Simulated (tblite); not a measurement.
# Geometry relaxation, with input and output: C4H12AlN (part 1 of 4)

C4H12AlN, SMILES CCC[N](C)[AlH2], computed with GFN2-xTB geometry optimisation, gas phase (tblite 0.8.0).

It belongs to a series of runs on one base structure; here: constitutional isomer.

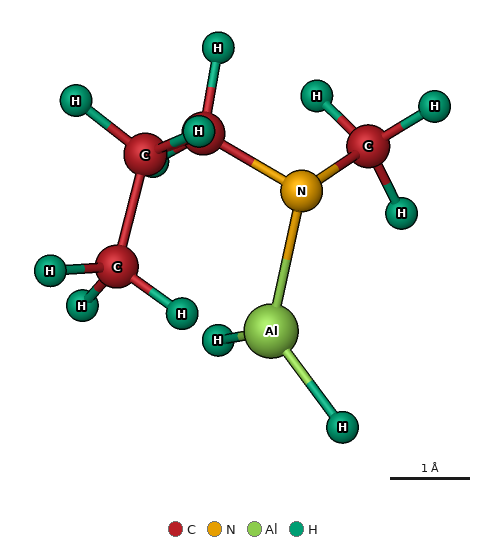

Figure 1. The starting structure (ball-and-stick view, seen at a tilt). Sticks mark near contacts. Bond lengths as drawn: Al–H 1.61 to 1.62 Å, Al–N 1.92 Å, C–C 1.47 to 1.48 Å, C–H 1.09 to 1.16 Å and C–N 1.45 to 1.49 Å.

## Input
```
{"job": {"kind": "relax", "xc": "GFN2-xTB", "basis": "xTB"}, "charge": 0, "multiplicity": 1}
C      2.013700     0.458400    -0.203200
C      1.439500    -0.883300     0.064900
C     -0.001800    -0.973700    -0.197800
N     -0.753600    -0.053400     0.633200
C     -2.191500    -0.430500     0.583600
Al    -0.689800     1.673900    -0.205000
H      3.132500     0.342900    -0.328700
H      1.713100     0.921000    -1.163500
H      1.828000     1.162700     0.610700
H      1.606900    -1.108800     1.188600
H      2.024300    -1.708000    -0.435100
H     -0.177700    -0.681600    -1.289900
H     -0.419300    -2.012300    -0.090400
H     -2.306200    -1.137800    -0.256000
H     -2.454100    -0.821400     1.579100
H     -2.750100     0.504500     0.461600
H     -1.307200     1.752500    -1.686100
H     -0.715500     3.001300     0.722300
```

The first line tells a small driver script what to run in tblite; the rest is the geometry in Å.

Run on 1 CPU thread, shared host.

Launch command:
```bash
OMP_NUM_THREADS=1 python <driver script> task.json out
```

## The program's output
```
step      E/eV     max force
  0    -507.51738    3.407
  1    -507.81959    1.186
  2    -507.91863    0.888
  3    -508.03579    0.944
  4    -508.08788    0.559
  5    -508.12619    0.497
  6    -508.15949    0.517
  7    -508.19812    0.610
  8    -508.23680    0.719
  9    -508.27625    0.556
 10    -508.30721    0.558
 11    -508.34348    0.473
 12    -508.37782    0.643
 13    -508.40691    0.696
 14    -508.43728    0.539
 15    -508.46765    0.412
 16    -508.49223    0.431
 17    -508.52321    0.620
 18    -508.55890    0.518
 19    -508.58333    0.451
 20    -508.60230    0.292
 21    -508.61636    0.354
 22    -508.62759    0.396
 23    -508.63934    0.315
 24    -508.64619    0.284
 25    -508.65154    0.165
 26    -508.65483    0.148
 27    -508.65851    0.152
 28    -508.66136    0.148
 29    -508.66346    0.110
 30    -508.66490    0.098
 31    -508.66664    0.098
 32    -508.66879    0.141
 33    -508.67114    0.121
 34    -508.67344    0.116
 35    -508.67584    0.117
 36    -508.67843    0.112
 37    -508.68085    0.119
 38    -508.68283    0.093
 39    -508.68454    0.092
 40    -508.68623    0.089
 41    -508.68769    0.094
 42    -508.68870    0.071
 43    -508.68948    0.063
 44    -508.69042    0.084
 45    -508.69164    0.095
 46    -508.69295    0.109
 47    -508.69410    0.111
 48    -508.69515    0.085
 49    -508.69643    0.087
 50    -508.69820    0.117
 51    -508.70039    0.113
 52    -508.70274    0.129
 53    -508.70532    0.131
 54    -508.70859    0.163
 55    -508.71261    0.178
 56    -508.71677    0.153
 57    -508.72018    0.125
 58    -508.72248    0.118
 59    -508.72377    0.094
 60    -508.72437    0.084
 61    -508.72519    0.049
 62    -508.72565    0.044
 63    -508.72596    0.035
 64    -508.72620    0.041
 65    -508.72646    0.033
 66    -508.72669    0.032
 67    -508.72690    0.030
 68    -508.72711    0.034
 69    -508.72742    0.050
 70    -508.72799    0.077
 71    -508.72894    0.097
 72    -508.73014    0.092
 73    -508.73118    0.098
 74    -508.73205    0.105
 75    -508.73303    0.096
 76    -508.73419    0.092
 77    -508.73533    0.093
 78    -508.73623    0.073
 79    -508.73702    0.073
 80    -508.73798    0.088
 81    -508.73927    0.089
 82    -508.74059    0.080
 83    -508.74160    0.078
 84    -508.74255    0.073
 85    -508.74374    0.084
 86    -508.74503    0.110
 87    -508.74630    0.129
 88    -508.74760    0.099
 89    -508.74958    0.093
 90    -508.75105    0.107
 91    -508.75419    0.098
 92    -508.75653    0.093
 93    -508.75749    0.105
 94    -508.75899    0.092
 95    -508.75995    0.068
 96    -508.76221    0.080
 97    -508.76303    0.073
 98    -508.76416    0.085
 99    -508.76573    0.085
100    -508.76725    0.081
101    -508.76795    0.148
102    -508.77056    0.095
103    -508.77223    0.107
104    -508.77654    0.106
105    -508.77895    0.107
106    -508.78378    0.119
107    -508.78729    0.106
108    -508.78294    0.362
109    -508.79251    0.134
110    -508.79487    0.114
111    -508.80079    0.135
112    -508.80432    0.107
113    -508.80702    0.172
114    -508.80887    0.113
115    -508.81011    0.102
116    -508.81221    0.099
117    -508.81341    0.120
118    -508.81498    0.108
119    -508.81676    0.062
120    -508.81781    0.067
121    -508.81907    0.071
122    -508.82055    0.078
123    -508.82222    0.094
124    -508.82356    0.097
125    -508.82443    0.082
126    -508.82511    0.058
127    -508.82576    0.053
128    -508.82667    0.068
129    -508.82805    0.074
130    -508.82945    0.081
131    -508.83070    0.105
132    -508.83193    0.092
133    -508.83289    0.086
134    -508.83356    0.058
135    -508.83394    0.045
136    -508.83423    0.037
137    -508.83458    0.042
138    -508.83484    0.033
139    -508.83506    0.036
140    -508.83526    0.029
141    -508.83544    0.025
142    -508.83560    0.022
143    -508.83571    0.019
144    -508.83577    0.016
145    -508.83582    0.017
146    -508.83585    0.015
147    -508.83589    0.014
148    -508.83592    0.016
149    -508.83596    0.014
150    -508.83599    0.012
151    -508.83603    0.012
152    -508.83607    0.013
153    -508.83612    0.014
154    -508.83617    0.014
155    -508.83622    0.015
156    -508.83627    0.015
157    -508.83631    0.012
158    -508.83634    0.007
```

## Trajectory as extended XYZ (Å, eV, eV/Å), 45 of the 159 frames kept, from step=0 to step=158
```
18
Properties=species:S:1:pos:R:3:forces:R:3 step=0 energy=-507.51738
C     2.0137    0.4584   -0.2032    1.9760   0.7920  -0.8090
C     1.4395   -0.8833    0.0649    1.6900  -2.0480   2.1350
C    -0.0018   -0.9737   -0.1978   -1.4600  -0.6170  -1.4020
N    -0.7536   -0.0534    0.6332   -0.3660   1.2450  -0.7880
C    -2.1915   -0.4305    0.5836    0.8000   0.4620   0.4460
Al   -0.6898    1.6739   -0.2050   -0.3910  -0.1620   0.9360
H     3.1325    0.3429   -0.3287   -0.9290   0.3130   0.3870
H     1.7131    0.9210   -1.1635   -0.4010  -0.2290   0.2020
H     1.8280    1.1627    0.6107   -0.1050   0.0540  -0.0220
H     1.6069   -1.1088    1.1886   -0.2550   0.3180  -1.3760
H     2.0243   -1.7080   -0.4351   -0.6340   0.8010   0.0270
H    -0.1777   -0.6816   -1.2899    0.2210  -0.5570   0.3940
H    -0.4193   -2.0123   -0.0904    0.5720   0.5980   0.1060
H    -2.3062   -1.1378   -0.2560   -0.7020   0.4060   0.6180
H    -2.4541   -0.8214    1.5791   -0.1340  -0.4030  -0.4680
H    -2.7501    0.5045    0.4616   -0.4040  -0.3470  -0.2470
H    -1.3072    1.7525   -1.6861    0.3680   0.0030   0.4060
H    -0.7155    3.0013    0.7223    0.1570  -0.6290  -0.5460
18
Properties=species:S:1:pos:R:3:forces:R:3 step=4 energy=-508.08788
C     2.0648    0.4614   -0.2132   -0.1960  -0.0170   0.0640
C     1.4759   -0.9139    0.1053   -0.0760   0.2870  -0.2620
C    -0.0020   -0.9795   -0.2375    0.0960   0.0920   0.1240
N    -0.7625    0.0167    0.5321   -0.0720  -0.4190  -0.0760
C    -2.1605   -0.3902    0.6079   -0.3560  -0.1010  -0.1080
Al   -0.7310    1.6789   -0.1381   -0.1120   0.2600  -0.4530
H     3.1392    0.3755   -0.3034    0.2290   0.1570   0.0290
H     1.6754    0.8899   -1.1484   -0.0480  -0.2250   0.0590
H     1.8266    1.1625    0.5932   -0.0200   0.0550  -0.0140
H     1.5989   -1.1049    1.1637    0.0590  -0.1100   0.2390
H     2.0017   -1.6841   -0.4512    0.0950  -0.1170  -0.1230
H    -0.1516   -0.7394   -1.2942    0.2500  -0.3160  -0.3870
H    -0.3889   -1.9890   -0.0726    0.0540  -0.0170   0.2170
H    -2.3769   -1.0947   -0.1932   -0.2610  -0.0480  -0.0880
H    -2.4563   -0.8622    1.5501    0.2730   0.0080   0.1650
H    -2.8008    0.4772    0.4450   -0.2510   0.1320   0.1580
H    -1.2631    1.7557   -1.6331    0.2140   0.1110   0.2560
H    -0.6975    2.9463    0.6758    0.1210   0.2680   0.2030
18
Properties=species:S:1:pos:R:3:forces:R:3 step=7 energy=-508.19812
C     2.0714    0.4619   -0.2062    0.2290   0.1160  -0.0210
C     1.4839   -0.9014    0.0998    0.1500  -0.3630   0.3730
C     0.0105   -0.9773   -0.2499   -0.2220  -0.2060  -0.2380
N    -0.7852    0.0138    0.4713   -0.2880   0.2150  -0.1420
C    -2.1918   -0.3862    0.6043   -0.0330  -0.1460  -0.0580
Al   -0.7602    1.7040   -0.1519    0.2190  -0.0840   0.3730
H     3.1645    0.4132   -0.2882   -0.2990   0.0680  -0.0130
H     1.6519    0.8474   -1.1391    0.0810   0.0170  -0.1180
H     1.8215    1.1716    0.5842   -0.0880   0.0890   0.0680
H     1.6038   -1.1166    1.1735    0.0360   0.0010  -0.3050
H     2.0023   -1.6832   -0.4713   -0.0180   0.1600   0.1120
H    -0.1031   -0.8133   -1.3421    0.1350  -0.2120   0.1270
H    -0.3664   -1.9825   -0.0341    0.0460  -0.0570   0.0940
H    -2.4498   -1.0864   -0.1817   -0.1940  -0.1920  -0.2290
H    -2.4188   -0.8770    1.5597    0.1570   0.1560   0.0580
H    -2.8550    0.4801    0.4645    0.0830  -0.0400   0.2950
H    -1.2172    1.7773   -1.5885   -0.0900   0.2520  -0.5480
H    -0.6711    2.9610    0.6841    0.0940   0.2270   0.1730
18
Properties=species:S:1:pos:R:3:forces:R:3 step=11 energy=-508.34348
C     2.0729    0.4725   -0.1937   -0.3480  -0.0420   0.0030
C     1.4939   -0.9073    0.1171   -0.2020   0.2660  -0.1870
C     0.0072   -1.0085   -0.2747    0.1370  -0.0220   0.3040
N    -0.8610    0.0187    0.3314    0.1190  -0.1180  -0.4420
C    -2.2428   -0.4162    0.5828    0.2010   0.0070  -0.0330
Al   -0.7526    1.7456   -0.1247    0.0270   0.1860  -0.3680
H     3.1573    0.4736   -0.2727   -0.0140  -0.1140   0.0300
H     1.6478    0.7978   -1.1466    0.0890   0.1890  -0.0320
H     1.7938    1.1989    0.5796   -0.1180  -0.0330  -0.0790
H     1.6235   -1.1430    1.1655    0.0320  -0.0270   0.2550
H     2.0127   -1.6618   -0.4761    0.0950  -0.0280   0.0460
H    -0.0178   -0.9571   -1.3772   -0.1950  -0.0250   0.1740
H    -0.3369   -1.9961    0.0361   -0.1370  -0.1410  -0.0230
H    -2.5874   -1.1084   -0.1983    0.0150   0.0850   0.2940
H    -2.3366   -0.8689    1.5777   -0.0320  -0.1920  -0.1390
H    -2.9032    0.4663    0.5582    0.1750  -0.1470   0.0300
H    -1.1665    1.8746   -1.6316    0.1020   0.3110   0.1510
H    -0.6133    3.0255    0.7358    0.0560  -0.1570   0.0150
18
Properties=species:S:1:pos:R:3:forces:R:3 step=14 energy=-508.43728
C     2.0396    0.4797   -0.1915    0.0950   0.1130  -0.0520
C     1.4832   -0.8973    0.1271    0.1110  -0.1650   0.1570
C     0.0103   -1.0423   -0.2624   -0.1460  -0.0680  -0.1960
N    -0.8976    0.0239    0.1758    0.0060   0.0110   0.2810
C    -2.2318   -0.4322    0.5693   -0.0300   0.0470   0.0400
Al   -0.7355    1.7871   -0.1424   -0.0670  -0.1460  -0.5140
H     3.1301    0.4896   -0.2563   -0.1020  -0.1290   0.1150
H     1.6599    0.8047   -1.1611   -0.1070   0.1160  -0.0380
H     1.7530    1.2131    0.5666   -0.1780   0.0610  -0.0070
H     1.6383   -1.1556    1.1786   -0.0480   0.1950  -0.0050
H     2.0280   -1.6416   -0.4634   -0.0080   0.0090   0.0520
H     0.0009   -1.0516   -1.3569   -0.0790  -0.1420  -0.1680
H    -0.3400   -2.0236    0.0751   -0.0990   0.0690   0.1240
H    -2.6687   -1.1134   -0.1651    0.1090  -0.0940   0.0000
H    -2.2883   -0.8938    1.5607    0.3080  -0.2240  -0.0100
H    -2.8963    0.4328    0.6227    0.0550   0.2420  -0.0910
H    -1.1257    1.9922   -1.6559    0.1260   0.2820   0.2810
H    -0.5683    3.0345    0.7674    0.0530  -0.1770   0.0300
18
Properties=species:S:1:pos:R:3:forces:R:3 step=18 energy=-508.55890
C     1.9960    0.5001   -0.1957   -0.1780  -0.1200   0.0590
C     1.4674   -0.8982    0.1418   -0.2400   0.2200  -0.2940
C    -0.0099   -1.0845   -0.2755    0.0950   0.1300   0.0990
N    -0.9128    0.0197    0.0972    0.1540  -0.1050   0.0430
C    -2.2197   -0.4408    0.5676    0.0950  -0.0320  -0.0050
Al   -0.7147    1.7867   -0.2438    0.0980  -0.0620   0.5050
H     3.0817    0.4680   -0.2119    0.0690   0.1790   0.0720
H     1.6530    0.8476   -1.1798   -0.0510  -0.1790   0.1170
H     1.6654    1.2372    0.5474    0.0020  -0.0580  -0.0570
H     1.6345   -1.1116    1.2011   -0.1950   0.1250  -0.0620
H     2.0474   -1.6275   -0.4292   -0.0240  -0.0590   0.0390
H    -0.0157   -1.1718   -1.3682    0.0050  -0.1250  -0.0380
H    -0.3790   -2.0327    0.1379    0.0200   0.1420   0.0310
H    -2.7004   -1.1366   -0.1333    0.0790   0.1670  -0.0750
H    -2.1638   -0.9657    1.5326    0.0700   0.1810  -0.0220
H    -2.8541    0.4490    0.6661    0.0190  -0.1830   0.0970
H    -1.0688    2.2003   -1.6583   -0.0320   0.1720  -0.3540
H    -0.5152    2.9672    0.7924    0.0140  -0.3930  -0.1560
18
Properties=species:S:1:pos:R:3:forces:R:3 step=22 energy=-508.62759
C     1.9637    0.5044   -0.1945    0.0960   0.1000  -0.0510
C     1.4414   -0.8844    0.1260    0.1380  -0.1180   0.1350
C    -0.0161   -1.0979   -0.2883   -0.0380  -0.0600  -0.0750
N    -0.9036    0.0117    0.0564   -0.0110   0.1190  -0.0320
C    -2.1930   -0.4474    0.5653    0.0430   0.0300  -0.0100
Al   -0.6978    1.7777   -0.2604   -0.0380  -0.0500  -0.3910
H     3.0541    0.4912   -0.1712   -0.0670   0.1510  -0.0120
H     1.6348    0.8404   -1.1792   -0.0160  -0.0570  -0.1290
H     1.6102    1.2435    0.5305   -0.0610   0.0020   0.0620
H     1.5906   -1.0627    1.1947   -0.1930  -0.0080  -0.0130
H     2.0479   -1.6243   -0.4042   -0.0400  -0.0110  -0.0080
H    -0.0248   -1.2663   -1.3757   -0.0530   0.0210   0.0380
H    -0.3926   -2.0123    0.1834    0.0650  -0.0320   0.0250
H    -2.7087   -1.1207   -0.1274    0.0610   0.0230  -0.1080
H    -2.0786   -0.9812    1.5154   -0.0370   0.0690   0.0560
H    -2.8300    0.4301    0.7096    0.0250  -0.0330   0.1120
H    -1.0294    2.3400   -1.6860    0.0660  -0.1360   0.1580
H    -0.4769    2.8645    0.7939    0.0590  -0.0100   0.2440
18
Properties=species:S:1:pos:R:3:forces:R:3 step=25 energy=-508.65154
C     1.9495    0.5139   -0.1972    0.0050   0.0050  -0.0270
C     1.4367   -0.8806    0.1231    0.0240  -0.0490   0.0830
C    -0.0175   -1.1075   -0.2960   -0.0280  -0.0100  -0.0270
N    -0.8995    0.0135    0.0242   -0.0500   0.0600  -0.0020
C    -2.1742   -0.4489    0.5606   -0.0650   0.0600   0.0530
Al   -0.6911    1.7754   -0.3060    0.0830   0.0080   0.0980
H     3.0371    0.5268   -0.1536   -0.0060   0.0800  -0.0530
H     1.6254    0.8256   -1.1927    0.0140   0.0260  -0.0660
H     1.5765    1.2450    0.5273   -0.0890   0.0080  -0.0350
H     1.5444   -1.0429    1.1949   -0.0240  -0.0580   0.0800
H     2.0454   -1.6263   -0.3932    0.0370   0.0030   0.0290
H    -0.0344   -1.3124   -1.3735   -0.0270   0.0300  -0.0650
H    -0.3898   -2.0061    0.2085    0.0460  -0.0300   0.0030
H    -2.7067   -1.1054   -0.1354    0.0550  -0.0560  -0.0150
H    -2.0428   -0.9763    1.5121    0.0200  -0.0710  -0.0350
H    -2.8163    0.4119    0.7490    0.0010   0.1650   0.0020
H    -1.0013    2.3928   -1.6861    0.0020  -0.0700  -0.0770
H    -0.4502    2.8080    0.8224    0.0010  -0.1000   0.0540
18
Properties=species:S:1:pos:R:3:forces:R:3 step=29 energy=-508.66346
C     1.9440    0.5154   -0.2031   -0.0310  -0.0080   0.0040
C     1.4362   -0.8829    0.1293   -0.0300   0.0450  -0.0400
C    -0.0198   -1.1060   -0.2988    0.0170   0.0050   0.0070
N    -0.8966    0.0191    0.0312    0.0340  -0.0620   0.0170
C    -2.1741   -0.4383    0.5649    0.0260  -0.0030  -0.0240
Al   -0.6739    1.7725   -0.3067    0.0120  -0.0150   0.0010
H     3.0318    0.5532   -0.1614   -0.0280   0.0050   0.0010
H     1.6258    0.8226   -1.2056   -0.0210  -0.0390   0.0340
H     1.5544    1.2427    0.5186   -0.0510   0.0140  -0.0760
H     1.5209   -1.0459    1.2060    0.0470   0.0160  -0.0420
H     2.0493   -1.6298   -0.3816    0.0120   0.0110   0.0640
H    -0.0481   -1.3026   -1.3795    0.0320   0.0180   0.0180
H    -0.3815   -2.0089    0.2075   -0.0190   0.0050  -0.0360
H    -2.6828   -1.1033   -0.1433   -0.0710   0.0630   0.0550
H    -2.0415   -0.9798    1.5092   -0.0100   0.0010  -0.0170
H    -2.8082    0.4322    0.7551    0.0200  -0.0260  -0.0410
H    -0.9977    2.3755   -1.6977    0.0430  -0.0450   0.0100
H    -0.4470    2.7707    0.8443    0.0170   0.0140   0.0660
```

The GFN2-xTB geometry optimisation behind this (18 atoms in its input) took 0.92 s (wall time) on one thread of Arm Neoverse V2, with a peak memory of 0.18 GiB. The machine was shared with other jobs.
